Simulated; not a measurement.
## InTe monolayer: modes against uniaxial strain along a, the zigzag direction, with the width clamped

Aim: how do the optical modes of InTe monolayer shift and split under this strain?

Calculated with an electronic-structure code; DFT PBE, scalar-relativistic, plane waves, PAW; PAW set soft_1.

### 1. Set-up

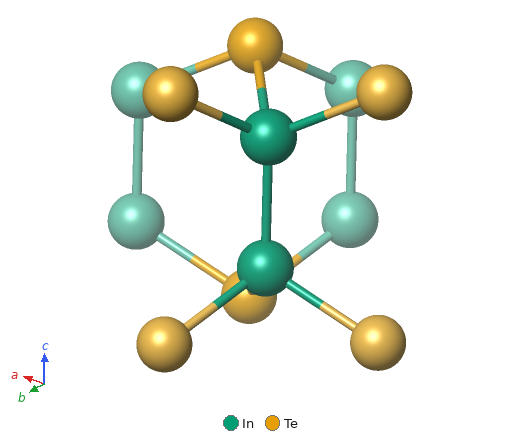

Start, viewed from a free direction; indium teal, tellurium orange. Some periodic images of atoms are drawn too.

The cell holds 4 atoms: 2 In and 2 Te. Its edges and angles: a = 4.450 Å, b = 4.450 Å, c = 34.500 Å, α = 90.0°, β = 90.0°, γ = 120.0°. Vacuum lies along c. The height across the vacuum is the one that the program set for its solve, not the one typed.

### 2. Relaxation

The cell and atoms are relaxed, since residual forces and stress would shift the frequencies. The program lengthens the typed cell of 22.0 Å along the normal to 34.5 Å, as its cut-off of the electrostatics needs, and moves no atom.

Input file input.yaml:

```yaml
crystal:
  lattice:
    - [4.45, 0.0, 0.0]
    - [-2.225, 3.85381, 0.0]
    - [0.0, 0.0, 22.0]
  atoms:
    - { symbol: In, position: [0.333333, 0.666667, 0.563636] }
    - { symbol: In, position: [0.333333, 0.666667, 0.436364] }
    - { symbol: Te, position: [0.666667, 0.333333, 0.621591] }
    - { symbol: Te, position: [0.666667, 0.333333, 0.378409] }
  periodic: [true, true, false]
kpoints:
  mp_grid: { grid: [9, 9, 1] }
hamiltonian:
  xc: pbe
  pseudopotentials: { kind: paw, paw: { folder: soft_1 } }
scf:
  occupations: { method: gaussian, width: 0.02 }
output:
  forces: true
  stress: true
  eigenvalues: true
relax:
  adjacent_minimum: "off"
  f_tol: 0.005
  max_steps: 80
  cell: { stress_2d_tol: 0.02 }
```

On the command line:

```console
$ dft run input.yaml --threads 4 --pin off --max-ram 16384MiB --backend cpu --events-out ev --progress --plain --runs-dir out
```

Numbers of over 12 decimals in the logs are rounded to 6 here.

The log of the run:

```text
Warning: crystal.periodic: the lattice vector that does not repeat stood 0.000° off the slab's normal, 22.000 Å along it as the deck builds it. The run solves the slab on a vector along the normal, 34.500 Å long, with every atom where it was (on the deck's vector they left 16.65 Å outside them, and the widest stretch free of ions among them is 2.80 Å). A fractional position that the run reports is one of the run's ce [...]
Warning: the atoms were moved onto the symmetric positions of the space group found under crystal.symmetry.tolerance 1.0e-5 (fractional; no operation is sought that the atoms, as they stand in a round, miss by more than twice it, and no atom is moved by as much as it), and the run uses the moved positions. Before a round's move an operation carried an atom to 4.45e-6 Å from where it should land, the largest such dist [...]
crystal.periodic: the lattice vector that does not repeat stood 0.000° off the slab's normal, 22.000 Å along it as the deck builds it. The run solves the slab on a vector along the normal, 34.500 Å long, with every atom where it was (on the deck's vector they left 16.65 Å outside them, and the widest stretch free of ions among them is 2.80 Å). A fractional position that the run reports is one of the run's cell, which [...]
Engine: dft, x86_64-unknown-linux-gnu
Pseudopotentials: kind: paw
Pseudopotential: In, paw, valence charge 13, recommended cutoff 420 eV (normal), soft_1/In.paw
Pseudopotential: Te, paw, valence charge 16, recommended cutoff 420 eV (normal), soft_1/Te.paw
Functional definition: PBE
  parameter kappa = 0.804
  parameter beta = 0.066725
  exchange = pbe_x(kappa = kappa, mu = beta*pi^2/3)
  correlation = pbe_c(beta = beta)
Crystal: 4 atoms, lattice volume = 591.656 Å³
Basis set: ecut = 420 eV, 11605 PW (Γ), exchange–correlation on 60×60×480 points (8 copies of the dense FFT grid, shifted against one another)
Bands: 35, of which v1, the nominal top of the filled ones, is band 29 counted from 1 (28 counted from 0)
Symmetry: 12 space group operations
Space group: P-6m2 (ITA 187), of the structure as read, at distance tolerance 8.4e-5 Å
k-points: 12 of 81 (time reversal used)
Non-local potential: In, projectors of the file, l = 0: 2, l = 1: 2, l = 2: 2, l = 3: 1
Non-local potential: Te, projectors of the file, l = 0: 2, l = 1: 2, l = 2: 2, l = 3: 1
PAW form: soft (Blöchl's): semilocal exchange-correlation on the pseudo side does not see the compensation charge
PAW one-centre angular grid: In, 590 points (default); XC on 64 Gauss nodes
PAW one-centre angular grid: Te, 590 points (default); XC on 64 Gauss nodes
Initial density: superposition of atomic densities (neutral atoms: chi_scale 0, normalization atom)
Initial wavefunctions: pseudopotential atomic-orbital guess
Functional: x = pbe(κ = 0.804, μ = 0.219515), c = pbe(β = 0.066725)
iter 1 solved again at ethr=1.60e-3 eV; its pass at ethr=3.10e-3 eV (dr2=9.29e-1 eV) is discarded
SCF iter   1: F=—  HF=-25157.436024 eV  |F-HF|=—  |Δ(HF+E_count)|=         —  Δρ=1.02e-2  dr2=9.26e-1  ethr=1.60e-3  ⟨swp⟩=1.2  Hψ=3261  notcnv=0
preconditioner: auto → Resta (q_TF=auto, 1.853 Å⁻¹)  ε∞=1.5  [insulator: Δε(μ)=1.025 eV  Ē_g=12.849 eV  σ=0.020 eV  W_gap=1.00  n_scr=74 (ndim 8)  ℏωp=9.4 eV  f_vac=0.725  D(μ)=0.00/eV (n_scr^D=0)  ε∞_Penn≈1.5  vacuum switching on, ρ_ref=1.2e-2 e/Å³]
SCF iter   2: F=—  HF=-25157.273705 eV  |F-HF|=—  |Δ(HF+E_count)|=   1.62e-1  Δρ=5.49e-3  dr2=2.20e-1  ethr=1.60e-3  ⟨swp⟩=4.0  Hψ=843  notcnv=0
SCF iter   3: F=—  HF=-25157.273452 eV  |F-HF|=—  |Δ(HF+E_count)|=   2.53e-4  Δρ=2.75e-3  dr2=1.24e-1  ethr=3.80e-4  ⟨swp⟩=4.0  Hψ=938  notcnv=0  defer=15
SCF iter   4: F=—  HF=-25157.258038 eV  |F-HF|=—  |Δ(HF+E_count)|=   1.54e-2  Δρ=7.61e-4  dr2=4.94e-3  ethr=2.13e-4  ⟨swp⟩=3.1  Hψ=580  notcnv=0  defer=15
SCF iter   5: F=—  HF=-25157.259397 eV  |F-HF|=—  |Δ(HF+E_count)|=   1.36e-3  Δρ=3.09e-4  dr2=4.78e-4  ethr=8.51e-6  ⟨swp⟩=4.0  Hψ=1057  notcnv=0  defer=15
SCF iter   6: F=—  HF=-25157.259401 eV  |F-HF|=—  |Δ(HF+E_count)|=   4.11e-6  Δρ=1.19e-4  dr2=5.04e-5  ethr=8.25e-7  ⟨swp⟩=2.1  Hψ=633  notcnv=0  defer=15
SCF iter   7: F=—  HF=-25157.259542 eV  |F-HF|=—  |Δ(HF+E_count)|=   1.40e-4  Δρ=1.88e-5  dr2=3.76e-6  ethr=8.69e-8  ⟨swp⟩=3.5  Hψ=834  notcnv=0  defer=15
SCF iter   8: F=—  HF=-25157.259542 eV  |F-HF|=—  |Δ(HF+E_count)|=   8.42e-7  Δρ=7.71e-6  dr2=2.80e-7  ethr=6.48e-9  ⟨swp⟩=2.7  Hψ=751  notcnv=0  defer=15
SCF iter   9: F=-25157.259542 eV  HF=-25157.259543 eV  |F-HF|=4.50e-8  |Δ(HF+E_count)|=   1.41e-7  Δρ=2.90e-6  dr2=4.59e-8  ethr=1.72e-10  ⟨swp⟩=17.5  Hψ=2470  notcnv=0
SCF 1 converged in 9 iterations: F = -25157.259542 eV  dr2 = 4.59e-8
  greatest PAW one-centre occupation: 0.998 electrons in one spin orbital (limit 2), on the Te atom at site 3 (counted from 0), in its partial waves of l = 2
relax step   1: F+E_penalty+E_count = -25157.25954246 eV  Δ(F+E_penalty+E_count) = +0.000e0 eV  max|allowed force component| = 3.475e-1 eV/Å  Δτ_max = 0.0000 Å  P = +0.087 N/m  Ω = 591.656 Å³  fix = [c, alpha, beta]  reactions: c +0.000 N/m  (9 SCF iters, dr2 threshold 1.00e-7 eV, accepted)
Crystal: 4 atoms, lattice volume = 581.375 Å³
Basis set: ecut = 420 eV, 11449 PW (Γ), exchange–correlation on 60×60×480 points (8 copies of the dense FFT grid, shifted against one another)
Initial density: handed on by an earlier stage of this run
Initial wavefunctions: those handed on with the density
iter 1 solved again at ethr=1.14e-4 eV; its pass at ethr=3.10e-3 eV (dr2=6.59e-2 eV) is discarded
SCF iter   1: F=—  HF=-25157.273107 eV  |F-HF|=—  |Δ(HF+E_count)|=         —  Δρ=2.74e-3  dr2=6.08e-2  ethr=1.14e-4  ⟨swp⟩=3.0  Hψ=3003  notcnv=0
preconditioner: auto → Resta (q_TF=auto, 1.858 Å⁻¹)  ε∞=1.5  [insulator: Δε(μ)=1.362 eV  Ē_g=12.905 eV  σ=0.020 eV  W_gap=1.00  n_scr=74 (ndim 8)  ℏωp=9.5 eV  f_vac=0.719  D(μ)=0.00/eV (n_scr^D=0)  ε∞_Penn≈1.5  vacuum switching on, ρ_ref=1.2e-2 e/Å³]
SCF iter   2: F=—  HF=-25157.267089 eV  |F-HF|=—  |Δ(HF+E_count)|=   6.02e-3  Δρ=1.43e-3  dr2=2.86e-2  ethr=1.05e-4  ⟨swp⟩=4.1  Hψ=817  notcnv=0
SCF iter   3: F=—  HF=-25157.264142 eV  |F-HF|=—  |Δ(HF+E_count)|=   2.95e-3  Δρ=9.58e-4  dr2=8.86e-3  ethr=4.92e-5  ⟨swp⟩=4.8  Hψ=913  notcnv=0  defer=4
SCF iter   4: F=—  HF=-25157.263591 eV  |F-HF|=—  |Δ(HF+E_count)|=   5.51e-4  Δρ=4.47e-4  dr2=1.69e-3  ethr=1.53e-5  ⟨swp⟩=2.6  Hψ=538  notcnv=0  defer=6
SCF iter   5: F=—  HF=-25157.263548 eV  |F-HF|=—  |Δ(HF+E_count)|=   4.22e-5  Δρ=1.09e-4  dr2=5.98e-5  ethr=2.92e-6  ⟨swp⟩=2.7  Hψ=673  notcnv=0  defer=6
[...]
SCF iter   2: F=—  HF=-25157.297912 eV  |F-HF|=—  |Δ(HF+E_count)|=   1.52e-3  Δρ=6.56e-4  dr2=7.65e-3  ethr=2.28e-5  ⟨swp⟩=3.8  Hψ=833  notcnv=0
SCF iter   3: F=—  HF=-25157.296799 eV  |F-HF|=—  |Δ(HF+E_count)|=   1.11e-3  Δρ=4.45e-4  dr2=1.29e-3  ethr=1.32e-5  ⟨swp⟩=4.1  Hψ=813  notcnv=0
SCF iter   4: F=—  HF=-25157.296693 eV  |F-HF|=—  |Δ(HF+E_count)|=   1.06e-4  Δρ=1.59e-4  dr2=1.41e-4  ethr=2.23e-6  ⟨swp⟩=2.0  Hψ=488  notcnv=0
SCF iter   5: F=—  HF=-25157.296776 eV  |F-HF|=—  |Δ(HF+E_count)|=   8.25e-5  Δρ=3.38e-5  dr2=4.11e-6  ethr=2.43e-7  ⟨swp⟩=3.5  Hψ=810  notcnv=0
SCF iter   6: F=—  HF=-25157.296777 eV  |F-HF|=—  |Δ(HF+E_count)|=   1.97e-6  Δρ=8.43e-6  dr2=4.99e-7  ethr=7.08e-9  ⟨swp⟩=3.3  Hψ=990  notcnv=0
SCF iter   7: F=-25157.296777 eV  HF=-25157.296777 eV  |F-HF|=7.15e-9  |Δ(HF+E_count)|=   1.34e-7  Δρ=2.12e-6  dr2=2.20e-8  ethr=6.90e-10  ⟨swp⟩=10.0  Hψ=2174  notcnv=0
the search or the solves at the SCF's close seem to have found levels that the self-consistency loop had missed (the run counts 1). By its estimate they hold under 1e-12 electrons; where the run keeps them, the occupations were computed again with them
SCF 3 converged in 7 iterations: F = -25157.296777 eV  dr2 = 2.20e-8
relax step   3: F+E_penalty+E_count = -25157.29677737 eV  Δ(F+E_penalty+E_count) = -3.312e-2 eV  max|allowed force component| = 1.235e-2 eV/Å  Δτ_max = 0.0854 Å  P = -0.339 N/m  Ω = 581.504 Å³  energy of the carried Pulay correction = +3.457e-4 eV  fix = [c, alpha, beta]  reactions: c -0.000 N/m  (7 SCF iters, dr2 threshold 4.00e-7 eV, accepted)
[...]
relax step   4: F+E_penalty+E_count = -25157.29856929 eV  Δ(F+E_penalty+E_count) = -1.792e-3 eV  max|allowed force component| = 2.627e-3 eV/Å  Δτ_max = 0.0031 Å  P = -0.165 N/m  Ω = 577.904 Å³  energy of the carried Pulay correction = +4.707e-4 eV  fix = [c, alpha, beta]  reactions: c -0.000 N/m  (5 SCF iters, dr2 threshold 1.22e-7 eV, accepted)
[...]
relax step   5: F+E_penalty+E_count = -25157.29927688 eV  Δ(F+E_penalty+E_count) = -7.076e-4 eV  max|allowed force component| = 3.096e-3 eV/Å  Δτ_max = 0.0067 Å  P = -0.022 N/m  Ω = 574.561 Å³  energy of the carried Pulay correction = +5.880e-4 eV  fix = [c, alpha, beta]  reactions: c -0.000 N/m  (6 SCF iters, dr2 threshold 2.90e-8 eV, accepted)
[...]
relax step   6: F+E_penalty+E_count = -25157.29930787 eV  Δ(F+E_penalty+E_count) = -3.099e-5 eV  max|allowed force component| = 3.549e-4 eV/Å  Δτ_max = 0.0015 Å  P = +0.001 N/m  Ω = 574.037 Å³  energy of the carried Pulay correction = +6.064e-4 eV  fix = [c, alpha, beta]  reactions: c +0.000 N/m  (6 SCF iters, dr2 threshold 5.19e-10 eV, accepted)
Initial wavefunctions: pseudopotential atomic-orbital guess (no wavefunctions were taken with the density)
iter 1 solved again at ethr=4.72e-7 eV; its pass at ethr=3.10e-3 eV (dr2=2.74e-4 eV) is discarded
SCF iter   1: F=—  HF=-25157.298632 eV  |F-HF|=—  |Δ(HF+E_count)|=         —  Δρ=1.74e-5  dr2=4.29e-7  ethr=4.72e-7  ⟨swp⟩=5.8  Hψ=4633  notcnv=0
eigensolver tolerance schedule: the retry pair's looser diagonalisation over-reported the residual by 637.56 of it (diagonalisation noise at 0.11 of the residual, at the tolerance the schedule requests for it); recorded, not acted on — ethr = c·dr2/N_el stays at c = 1.0e-1
SCF iter   2: F=—  HF=-25157.298708 eV  |F-HF|=—  |Δ(HF+E_count)|=   7.57e-5  Δρ=7.84e-6  dr2=9.56e-8  ethr=7.39e-10  ⟨swp⟩=3.4  Hψ=965  notcnv=0
SCF iter   3: F=—  HF=-25157.298708 eV  |F-HF|=—  |Δ(HF+E_count)|=   1.06e-7  Δρ=2.67e-6  dr2=7.92e-8  ethr=1.65e-10  ⟨swp⟩=2.5  Hψ=797  notcnv=0
SCF iter   4: F=—  HF=-25157.298708 eV  |F-HF|=—  |Δ(HF+E_count)|=  2.91e-10  Δρ=1.10e-6  dr2=1.62e-8  ethr=1.37e-10  ⟨swp⟩=3.6  Hψ=791  notcnv=0
SCF iter   5: F=—  HF=-25157.298708 eV  |F-HF|=—  |Δ(HF+E_count)|=  7.20e-10  Δρ=3.51e-7  dr2=2.01e-10  ethr=2.79e-11  ⟨swp⟩=3.0  Hψ=669  notcnv=0
SCF iter   6: F=—  HF=-25157.298708 eV  |F-HF|=—  |Δ(HF+E_count)|=  2.80e-10  Δρ=8.77e-8  dr2=1.71e-11  ethr=1.00e-12  ⟨swp⟩=2.4  Hψ=822  notcnv=0
SCF iter   7: F=-25157.298708 eV  HF=-25157.298708 eV  |F-HF|=1.31e-10  |Δ(HF+E_count)|=  4.37e-11  Δρ=1.95e-8  dr2=1.05e-12  ethr=1.00e-12  ⟨swp⟩=11.7  Hψ=2678  notcnv=0
SCF 7 converged in 7 iterations: F = -25157.298708 eV  dr2 = 1.05e-12
relax step   7: F+E_penalty+E_count = -25157.29870783 eV  Δ(F+E_penalty+E_count) = +6.000e-4 eV  max|allowed force component| = 4.182e-4 eV/Å  Δτ_max = 0.0000 Å  P = -0.000 N/m  Ω = 574.037 Å³  fix = [c, alpha, beta]  reactions: c -0.000 N/m  stress off target by 3.32e-4 N/m on what of the cell is left free  SCF on the basis re-selected at this cell (its energy is not comparable with the rows above)  (7 SCF iters)
basis re-selected at this cell: Δ(F+E_penalty+E_count) = +6.000e-4 eV, ΔP = -0.001 N/m vs the last step (what re-selecting the basis moved, of the pressure what is left beyond the Pulay correction that the steps carried, after the strain that the cell walked since its last selection, with what the two solves' SCF thresholds leave and, on support functions, any second-order correction that the steps lacked; it is no m [...]
SCF converged after 7 iterations
Free energy (F): -25157.298708 eV
Harris-Foulkes:  -25157.298708 eV  (|F-HF|=1.31e-10)
Internal energy: -25157.298708 eV  (E = F + TS)
E sigma→0 (E₀):  -25157.298708 eV
Fermi energy:    -4.739065 eV
--- Per-component energies (eV) ---
  E_band       = -1385.712548
  E_kinetic    = 778.201327
  E_local      = -114968.072851  (includes V_loc(G=0)·N_el)
  E_nonlocal   = 786.160893
  E_hartree    = 56872.804375
  E_xc         = -528.692646
  E_vxc        = -379.619183  (∫ρ·V_xc dr)
  E_paw        = -17761.871200  (= ΣΔE_a)
  E_vpaw       = -1347.992012  (= ΣTr[D̂ρ^β])
  E_aug_tail   = 0.000497  (compensation charges beyond the density's cutoff)
  E_ewald      = 49664.170899
  E_smearing   = -0.000000  (= −TS)
  E_closure    = 0.000000  (closes the sum)
  Σ components = -25157.298708   (vs F -25157.298708, Δ=0.00e0)
--- Forces (eV/Å), atoms counted from 1 ---
  atom   1  In     0.00000000    -0.00000000    -0.00041821
  atom   2  In     0.00000000     0.00000000     0.00041821
  atom   3  Te    -0.00000000    -0.00000000     0.00015499
  atom   4  Te    -0.00000000    -0.00000000    -0.00015499
  max |Σ_I F_I| component: 8.10e-17 eV/Å
--- 2D stress c σ (N/m, compression-positive) ---
       -0.000332      -0.000000       0.000000
       -0.000000      -0.000332       0.000000
        0.000000       0.000000      -0.000000
  P = ½ c Tr σ = -0.0003 N/m
--- Band table (eV; the first three rows and the last of 12) ---
  k-point 0: bands = [... 25 lower, -5.8386, -5.7302, -5.7302, -5.4638, -4.0668, -3.1874, -1.6593 (-1.6593°), -1.6593 (-1.6593°), ... 2 higher]
  k-point 1: bands = [... 25 lower, -6.3540, -5.9959, -5.8678, -5.4119, -3.5228, -2.6939, -1.9483, -1.4936 (-1.4936°), ... 2 higher]
  k-point 2: bands = [... 25 lower, -6.9514, -6.3379, -6.1738, -5.5271, -3.2270, -2.9915, -1.4131 (-1.4131°), -1.2177 (-1.2177°), ... 2 higher]
  k-point 11: bands = [... 25 lower, -7.9676, -7.0191, -6.7052, -6.5277, -3.1301, -3.0745, -1.5580, -0.9453, ... 2 higher]
  ° read free of the cell's end (the report's vacuum.weakly_bound_levels)
--- Relaxed structure (6 steps of the walk, 6 accepted, 1 SCFs on fresh bases) ---
  F+E_penalty+E_count = -25157.29870783 eV   max|allowed force component| = 4.182e-4 eV/Å   (the final SCF, on the basis selected at the relaxed cell)
  cell:  # Å, volume = 574.0374 Å³
    - [4.383239, -3.705863332107058e-18, 0]
    - [-2.191620, 3.795997, 0]
    - [0, 0, 34.500008]
  atoms:
    - { symbol: In, position: [0.333333, 0.666667, 0.359746] }
    - { symbol: In, position: [0.333333, 0.666667, 0.277935] }
    - { symbol: Te, position: [0.666667, 0.333333, 0.399838] }
    - { symbol: Te, position: [0.666667, 0.333333, 0.237843] }
```

Run time: 34 s. Hardware: 4 threads of Intel Xeon Platinum 8488C (Sapphire Rapids), shared host; peak memory 1.1 GiB; 2.1 min of CPU time.

Step by step:

```csv
step,energy less that of the first step (eV),largest force component (eV/Å),volume (Å³)
1,0.0000,0.3475,591.66
2,-0.0041,0.4006,581.38
3,-0.0372,0.0124,581.50
4,-0.0390,0.0026,577.90
5,-0.0397,0.0031,574.56
6,-0.0398,0.0004,574.04
7*,-0.0392,0.0004,574.04
```

Relaxation steps marked * repeat the geometry before them on a plane-wave basis chosen anew for their cell, so energy and pressure can jump there.

Forces are held to the 12 operations that the run works with; a distortion that breaks them can't arise in this run.

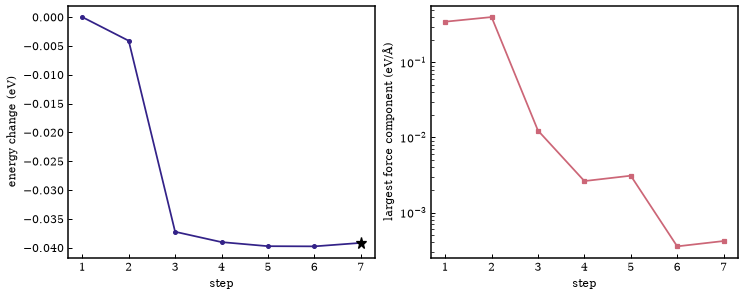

Energy and largest force along the relaxation. Stars mark steps on a basis chosen anew.

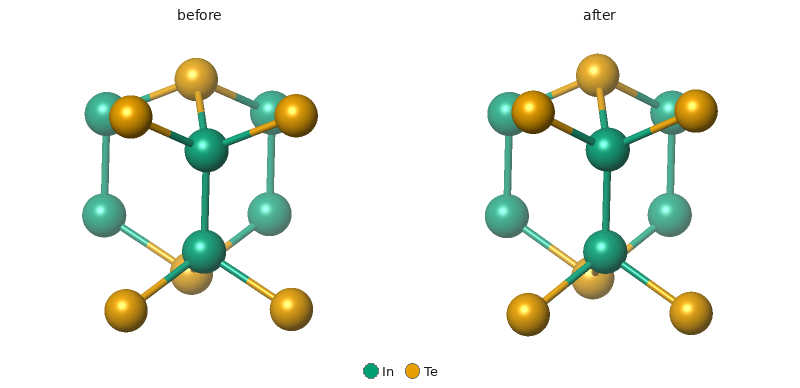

The structure before and after the relaxation, drawn at the same scale.

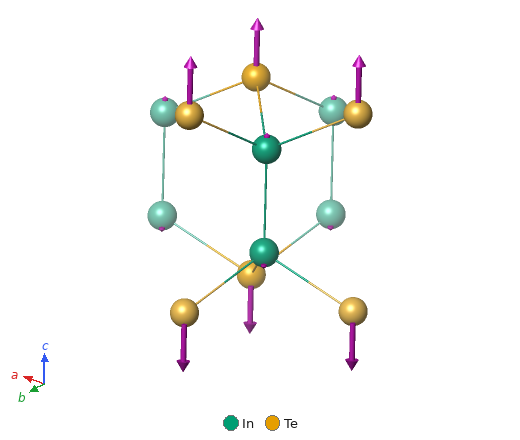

Displacements in the relaxation, exaggerated, measured against the changing cell; the longest in the cell stands for 0.12 Å. Some periodic images of atoms are drawn too.

```csv
cell as run,before,after,change
a (Å),4.450,4.383,-1.5 %
b (Å),4.450,4.383,-1.5 %
```

The atoms that moved most (Å, along periodic axes as changes of fractional coordinates times the final cell, across vacuum about the mean position):

```csv
atom,dx,dy,dz,length
Te4,0.000,0.000,-0.119,0.119
Te3,0.000,0.000,0.119,0.119
In1,0.000,0.000,0.011,0.011
In2,0.000,0.000,-0.011,0.011
```

Numbers from this step:

```
gap on the k-mesh : 1.345 eV
area per atom     : 4.16 Å²
```

The relaxation ends with a largest force component of 4.2e-4 eV/Å.

(Part 1 of 3 ends here.)

[Logs are printed without paths, hosts, clocks, repeated set-up lines and the standing remarks that a program may print on its own settings, such as how far it seeks lower states.]

[Hosts, paths, dates, database ids (printed as entryN), source tags and the programs' standing remarks are cut or masked in the printed files.]
